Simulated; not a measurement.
# Short-range order in amorphous HgSe₀.₂₄S₀.₇₆

Amorphous HgSe₀.₂₄S₀.₇₆ at 7.67 g/cm³. 66 atoms were held at 2500 K as a melt, then quenched to 500 K at 300 K/ps, with the Stillinger–Weber potential of Zhou and co-workers (2013), and the energy was minimised. g(r) compares the number of pairs at each distance with that of a uniform spread of atoms, here smoothed by 0.09 Å. Other pairs aren't drawn.

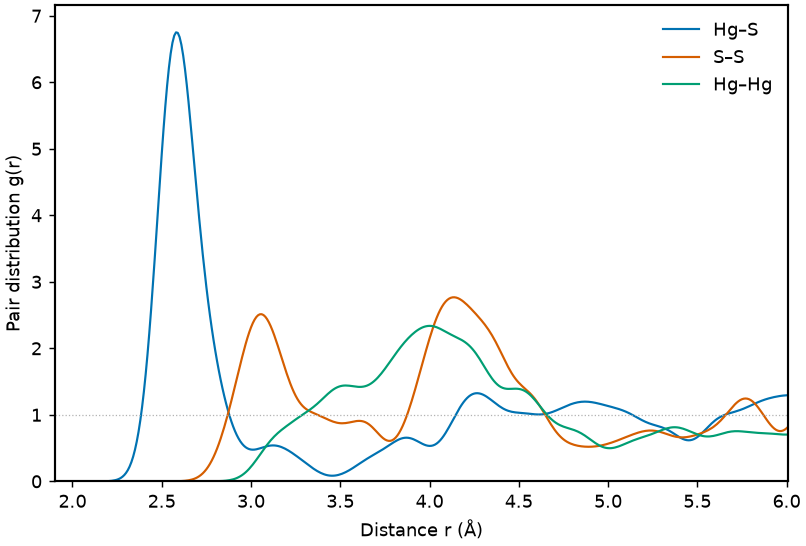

The Hg–S bonds average 2.69 Å, with a spread of 0.19 Å. Any cutoff between 3.32 and 3.56 Å counts the same neighbours: 2.82 for each Hg atom on average. Its Se neighbours aren't counted here. The curves end at 6.0 Å, half the width of the periodic box.

Unless a measurement is named, the values are calculated.

Run time: 44 s on 4 threads of Arm Neoverse V2, shared host (SCF and DOS, PBE, Hg33Se8S25, 66 atoms, k-mesh 1×1×1, cutoff 420 eV).
